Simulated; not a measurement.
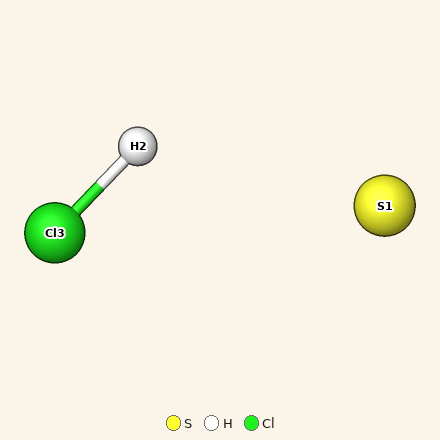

The system is S + HCl, spin multiplicity 3; the picture shows the reference structure. The first coordinate is: distance S1–H2; the second: distance H2–Cl3. Nothing is relaxed (the angle S1–H2–Cl3 is fixed at 120 degrees). Grid: 11 × 11 points. At 19 points there is no value. Energies: eV, counted from S far from the relaxed HCl (each part in its own basis). In part of the range the unrestricted reference is strongly spin-contaminated. These are results of UHF/def2-SVPD, not measurements.

Its coordinates:

```xyz
3

S    -2.6880    0.0000    0.0000
H     0.0000    0.0000    0.0000
Cl    0.6305    1.0921    0.0000
```

Range: distance S1–H2 from 1.088 to 2.688 Å; distance H2–Cl3 from 1.064 to 2.664 Å.

What will the energy surface look like?

Answer. The lowest grid point is at distance S1–H2 = 2.688 Å, distance H2–Cl3 = 1.261 Å, 0.021 eV from S far from the relaxed HCl (each part in its own basis). It lies in a valley that leaves the map towards separated partners. The energy also falls towards the edge at distance S1–H2 = 1.285 Å, distance H2–Cl3 = 2.664 Å (0.77 eV above the lowest), where a further well may lie outside the range. The highest grid point, distance S1–H2 = 1.088 Å, distance H2–Cl3 = 1.714 Å, lies 3.36 eV above the lowest.

```csv
"distance H2–Cl3 ↓, distance S1–H2 →",1.088,1.168,1.285,1.422,1.574,1.738,1.912,2.094,2.285,2.483,2.688
2.664,2.19,1.32,0.79,0.83,1.29,1.99,2.59,2.92,3.09,3.18,3.22
2.459,2.25,1.37,0.84,0.87,1.33,2.01,2.58,2.89,3.05,3.13,3.17
2.261,2.35,1.47,0.93,0.95,1.39,2.02,2.53,2.82,2.96,3.03,3.06
2.070,2.54,1.65,1.08,1.07,1.46,2.01,2.43,2.66,2.78,2.83,2.85
1.888,2.86,1.93,1.31,1.23,1.52,1.92,2.20,2.34,2.41,2.42,2.42
1.714,3.38,2.38,1.65,1.43,1.51,1.62,1.65,1.65,1.65,1.64,1.65
1.550,–,–,2.16,1.66,1.42,1.25,1.10,0.98,0.90,0.85,0.82
1.398,–,–,–,2.09,1.50,1.07,0.74,0.51,0.35,0.26,0.21
1.261,–,–,–,–,1.94,1.25,0.76,0.43,0.22,0.09,0.02
1.144,–,–,–,–,–,1.96,1.33,0.92,0.66,0.51,0.43
1.064,–,–,–,–,–,2.98,2.26,1.79,1.50,1.33,1.23
```

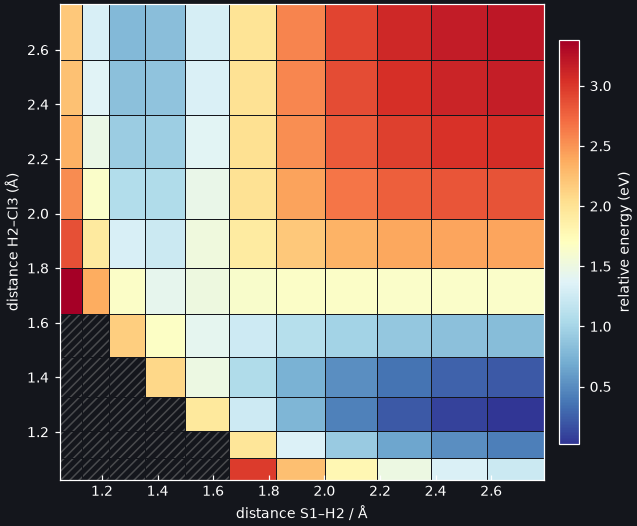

The picture shows one coloured cell a grid point, hatched blanks where no value was computed.

Each point was launched as `dft run input.yaml --threads 1 --pin off --max-ram 2560MiB --backend cpu --events-out ev --progress --plain --runs-dir out`. Time for the 102 points that were run: 15 min on 1 thread of Intel(R) Xeon(R) Processor @ 2.70GHz (shared host).
